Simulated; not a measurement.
System: RbScPtC6N6.

The calculation's input:

```
crystal:
  lattice:
    - [0.0, 5.5204263141, 5.5204263141]
    - [5.5204263141, 0.0, 5.5204263141]
    - [5.5204263141, 5.5204263141, 0.0]
  atoms:
    - { symbol: Rb, position: [0.25, 0.25, 0.25] }
    - { symbol: Sc, position: [0.5, 0.5, 0.5], spin: 0.31 }
    - { symbol: Pt, position: [0.0, 0.0, 0.0], spin: 0.62 }
    - { symbol: C, position: [0.8076084636, 0.1923915364, 0.1923915364] }
    - { symbol: C, position: [0.8076084636, 0.1923915364, 0.8076084636] }
    - { symbol: C, position: [0.8076084636, 0.8076084636, 0.1923915364] }
    - { symbol: C, position: [0.1923915364, 0.8076084636, 0.8076084636] }
    - { symbol: C, position: [0.1923915364, 0.8076084636, 0.1923915364] }
    - { symbol: C, position: [0.1923915364, 0.1923915364, 0.8076084636] }
    - { symbol: "N", position: [0.7014084936, 0.2985915064, 0.2985915064] }
    - { symbol: "N", position: [0.7014084936, 0.2985915064, 0.7014084936] }
    - { symbol: "N", position: [0.7014084936, 0.7014084936, 0.2985915064] }
    - { symbol: "N", position: [0.2985915064, 0.7014084936, 0.7014084936] }
    - { symbol: "N", position: [0.2985915064, 0.7014084936, 0.2985915064] }
    - { symbol: "N", position: [0.2985915064, 0.2985915064, 0.7014084936] }
basis:
  ecutwfc: 420
kpoints:
  mp_grid: { grid: [6, 6, 6] }
  band_path:
    path:
      - [[0.0, 0.0, 0.0], [-0.5, -0.5, 0.0], [-0.375, -0.375, 0.25]]
      - [[-0.375, 0.0, 0.375], [0.0, 0.0, 0.0], [0.0, 0.0, 0.5], [-0.5, -0.25, 0.25], [-0.5, -0.5, 0.0]]
    npoints: 10
hamiltonian:
  xc: pbe
scf:
  occupations: { method: gaussian, width: 0.1 }
  n_extra_bands: 37
output:
  forces: true
  stress: true
  eigenvalues: true
  populations: true
  dos: { projected: true, de: 0.02, nscf_kmesh: { grid: [8, 8, 8] } }
  bader: false
  write_density: true
  write_potential: true
  elf: true
  volumetric_format: npy
magnetization:
  spin_polarized: true
checkpoint:
  read: start.run
  write: ck
  compress: false
  write_wavefunctions: false
  write_every: 100000
```

Run with:

```sh
dft run input.yaml --threads 1 --pin off --max-ram 2560MiB --backend cpu --events-out ev --progress --plain --runs-dir out
```

Below, planes, directions and counts refer to the conventional cell (a = 11.04 Å, b = 11.04 Å, c = 11.04 Å, α = 90.00°, β = 90.00°, γ = 90.00°).

Space group F-43m; a structure generated by program, which may or may not match a known phase; spin-polarised.

Method: DFT PBE, scalar-relativistic, plane waves, PAW.

Predict the valence pseudo-density, electron localisation function and spin density between the atoms.

C–N (1.17 Å): ρ is about 3.5 e/Å³ halfway; the ELF peaks at about 0.85 between the atoms.
Pt–C (2.12 Å): the density is about 0.8 e/Å³ at the midpoint; the ELF peaks at about 0.90 in the valence shell of C, 0.6 Å from its nucleus, and is about 0.25 at the midpoint.
Sc–N (2.22 Å): ρ at the midpoint is about 0.39 e/Å³; the ELF peaks at about 0.90 in the valence shell of N, 0.6 Å from its nucleus, and is about 0.15 at the midpoint: no localised pair shows between them.
Rb–N (3.94 Å): ρ at the midpoint is about 0.01 e/Å³; the ELF is about 0 at the midpoint; no shared electron pair shows on this line.
The largest spin moments sit on Pt: +0.6 μB (×4) in one cell of 60 atoms, with smaller moments on other sites: Sc (up to +0.28 μB): parallel main moments (a ferromagnetic arrangement) in this solution. The cell of the calculation (15 atoms) carries 2.0 μB of net spin moment.

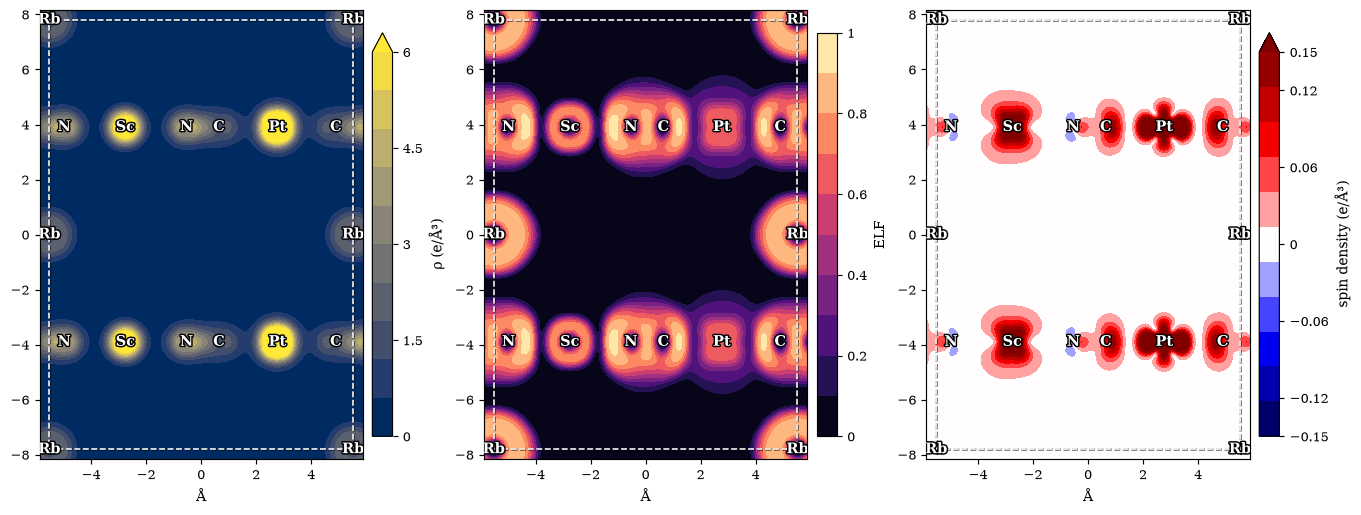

Computed valence pseudo-density, electron localisation function and spin density on the (011) plane of the conventional cell, in this order. 

The density is the valence pseudo-density of a PAW calculation; it isn't the true density close to the nuclei.

The run behind this (15 atoms in its input, 2 SCF iterations) took 3.2 min of wall time on one thread of Intel Xeon 6975P-C (Granite Rapids), with a peak memory of 1.9 GiB. The host was shared, and the program was a development build.
